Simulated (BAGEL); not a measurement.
# SiNH4F (SMILES N[SiH2]F) at HF/aug-cc-pVDZ (density fitting with qzvpp-jkfit)

What is the vertical singlet–triplet gap of SiNH4F at HF/aug-cc-pVDZ (density fitting with qzvpp-jkfit)? 

The results are computed with BAGEL 1.2.2.

### 1 The system as given

SiNH4F has 7 atoms, charge 0, and is taken as a singlet. SMILES: `N[SiH2]F`. The shape is that of a PBE0-D4/def2-TZVP optimisation. This is one conformer, not always the lowest.

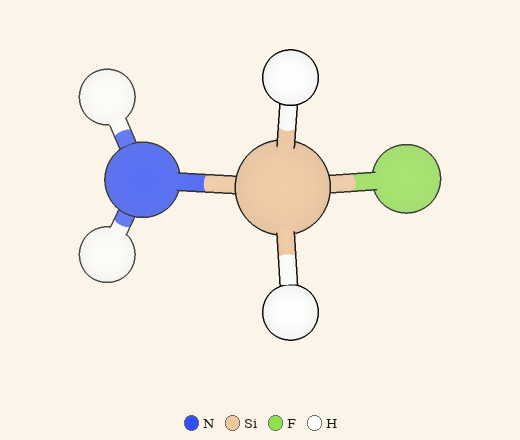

Viewed from a chosen angle; nitrogen blue, silicon light orange, fluorine green, hydrogen white.

### 2 The energy at HF/aug-cc-pVDZ (density fitting with qzvpp-jkfit)

calc.json reads:

```json
{ "bagel" : [

{
  "title" : "molecule",
  "basis" : "aug-cc-pvdz.json",
  "df_basis" : "qzvpp-jkfit",
  "angstrom" : true,
  "geometry" : [
    { "atom" : "N", "xyz" : [      -0.761500,       0.339000,      -0.625200 ] },
    { "atom" : "Si", "xyz" : [       0.531100,      -0.115700,       0.373400 ] },
    { "atom" : "F", "xyz" : [       0.515100,      -1.653900,       0.829800 ] },
    { "atom" : "H", "xyz" : [      -0.786600,       0.105100,      -1.603600 ] },
    { "atom" : "H", "xyz" : [      -1.682200,       0.513500,      -0.258400 ] },
    { "atom" : "H", "xyz" : [       0.455900,       0.676200,       1.620700 ] },
    { "atom" : "H", "xyz" : [       1.789400,       0.068000,      -0.382300 ] }
  ]
},

{ "title" : "hf" },

{ "title" : "print", "file" : "orbitals.molden", "orbitals" : true }

]}
```

The basis set aug-cc-pVDZ is read from a file made from the Basis Set Exchange's data (not shown).

Run with:

```sh
BAGEL_NUM_THREADS=1 BAGEL calc.json > calc.out
```

Log:

```text
* using 1 threads per process

  ===============================================================
  ===============================================================

  *** Geometry ***

  { "atom" : "N", "xyz" : [     -1.439026,      0.640617,     -1.181457 ] },
  { "atom" : "Si", "xyz" : [      1.003634,     -0.218641,      0.705624 ] },
  { "atom" : "F", "xyz" : [      0.973398,     -3.125418,      1.568095 ] },
  { "atom" : "H", "xyz" : [     -1.486459,      0.198610,     -3.030365 ] },
  { "atom" : "H", "xyz" : [     -3.178897,      0.970374,     -0.488305 ] },
  { "atom" : "H", "xyz" : [      0.861526,      1.277833,      3.062679 ] },
  { "atom" : "H", "xyz" : [      3.381476,      0.128501,     -0.722442 ] },

  Number of auxiliary basis functions:      354

  Since a DF basis is specified, we compute 2- and 3-index integrals:
    o Being stored without compression. Storage requirement is 0.034 GB

  Number of basis functions:      109
  Number of electrons      :       34

    * METHOD: MOLECULE                             0.15

  *** RHF ***

  === Nuclear Repulsion ===
   118.5879466640

      * DIIS with orbital gradients will be used.

  === RHF iteration (aug-cc-pvdz.json) ===
      0       -444.84489145          0.02362758           0.05
      1       -445.10241542          0.01715229           0.04
      2       -445.25654680          0.00175846           0.04
      3       -445.25834589          0.00030909           0.04
      4       -445.25839271          0.00012263           0.04
      5       -445.25840641          0.00002806           0.04
      6       -445.25840714          0.00000783           0.04
      7       -445.25840721          0.00000272           0.04
      8       -445.25840722          0.00000100           0.04
      9       -445.25840722          0.00000040           0.05
     10       -445.25840722          0.00000014           0.05
     11       -445.25840722          0.00000005           0.04
     12       -445.25840722          0.00000001           0.04
     13       -445.25840722          0.00000000           0.05
    * SCF iteration converged.

    * Permanent dipole moment:
           (    0.427673,    -0.477222,     0.429738) a.u.

    * METHOD: HF                                   0.76

    * METHOD: PRINT                                0.03

  ===============================================================
```

Run time: 1.1 s. Hardware: 1 thread of Arm Neoverse V1, shared host; peak memory 0.11 GiB.

### 3 The triplet at the same level

input.json reads:

```json
{ "bagel": [

{
  "title": "molecule",
  "basis": "aug-cc-pvdz.json",
  "df_basis": "qzvpp-jkfit",
  "angstrom": true,
  "geometry": [
    { "atom": "N", "xyz": [   -0.761500,    0.339000,   -0.625200 ] },
    { "atom": "Si", "xyz": [    0.531100,   -0.115700,    0.373400 ] },
    { "atom": "F", "xyz": [    0.515100,   -1.653900,    0.829800 ] },
    { "atom": "H", "xyz": [   -0.786600,    0.105100,   -1.603600 ] },
    { "atom": "H", "xyz": [   -1.682200,    0.513500,   -0.258400 ] },
    { "atom": "H", "xyz": [    0.455900,    0.676200,    1.620700 ] },
    { "atom": "H", "xyz": [    1.789400,    0.068000,   -0.382300 ] }
  ]
},
{
  "title": "uhf",
  "nopen": 2
},
{
  "title": "print",
  "file": "orbitals.molden",
  "orbitals": true
}

]}
```

The basis set aug-cc-pVDZ is read from a file made from the Basis Set Exchange's data (not shown).

Run with:

```sh
BAGEL_NUM_THREADS=1 BAGEL input.json > input.out
```

Log:

```text
* using 1 threads per process

  ===============================================================
  ===============================================================

  *** Geometry ***

  { "atom" : "N", "xyz" : [     -1.439026,      0.640617,     -1.181457 ] },
  { "atom" : "Si", "xyz" : [      1.003634,     -0.218641,      0.705624 ] },
  { "atom" : "F", "xyz" : [      0.973398,     -3.125418,      1.568095 ] },
  { "atom" : "H", "xyz" : [     -1.486459,      0.198610,     -3.030365 ] },
  { "atom" : "H", "xyz" : [     -3.178897,      0.970374,     -0.488305 ] },
  { "atom" : "H", "xyz" : [      0.861526,      1.277833,      3.062679 ] },
  { "atom" : "H", "xyz" : [      3.381476,      0.128501,     -0.722442 ] },

  Number of auxiliary basis functions:      354

  Since a DF basis is specified, we compute 2- and 3-index integrals:
    o Being stored without compression. Storage requirement is 0.034 GB

  Number of basis functions:      109
  Number of electrons      :       34

    * METHOD: MOLECULE                             0.15

  *** Open-shell HF ***

  === Nuclear Repulsion ===
   118.5879466640

      * DIIS with orbital gradients will be used.

  === UHF iteration (aug-cc-pvdz.json) ===
      0       -444.33552791          0.05025127           0.09
      1       -444.40509779          0.06737147           0.09
      2       -444.36428807          0.05118095           0.09
      3       -444.97069708          0.02020284           0.09
      4       -445.03946555          0.00707572           0.09
      5       -445.05158481          0.00277949           0.09
      6       -445.05556970          0.00053628           0.09
      7       -445.05597542          0.00025094           0.09
      8       -445.05607347          0.00010510           0.09
      9       -445.05609074          0.00004517           0.09
     10       -445.05609386          0.00001986           0.09
     11       -445.05609443          0.00001195           0.09
     12       -445.05609460          0.00000712           0.09
     13       -445.05609470          0.00000215           0.09
     14       -445.05609470          0.00000093           0.09
     15       -445.05609470          0.00000037           0.09
     16       -445.05609470          0.00000017           0.09
     17       -445.05609470          0.00000009           0.09
     18       -445.05609470          0.00000005           0.09
     19       -445.05609470          0.00000003           0.09
     20       -445.05609470          0.00000001           0.09
     21       -445.05609470          0.00000001           0.09
    * SCF iteration converged.

    * S^2 (UHF) is 2.0079

    * Permanent dipole moment:
           (   -1.317744,    -0.364094,    -0.766574) a.u.

    * METHOD: UHF                                  2.07

    * METHOD: PRINT                                0.03

  ===============================================================
```

Run time: 2.4 s. Hardware: 1 thread of Arm Neoverse V1, shared host; peak memory 0.11 GiB.

### 4 Results

At HF/aug-cc-pVDZ (density fitting with qzvpp-jkfit):

| quantity | value |
| --- | --- |
| singlet: total energy | -445.25841 Eh |
| singlet: dipole moment | 1.96 D |
| singlet: HOMO energy | -11.79 eV |
| singlet: LUMO energy | 0.92 eV |
| singlet: HOMO–LUMO gap | 12.71 eV |
| triplet: total energy | -445.05609 Eh |
| triplet: dipole moment | 3.98 D |
| triplet: ⟨S²⟩ | 2.008 |
| vertical energy of the triplet above the singlet | 5.505 eV |

What this shows: At this shape the triplet lies 5.51 eV (127 kcal/mol) above the singlet.
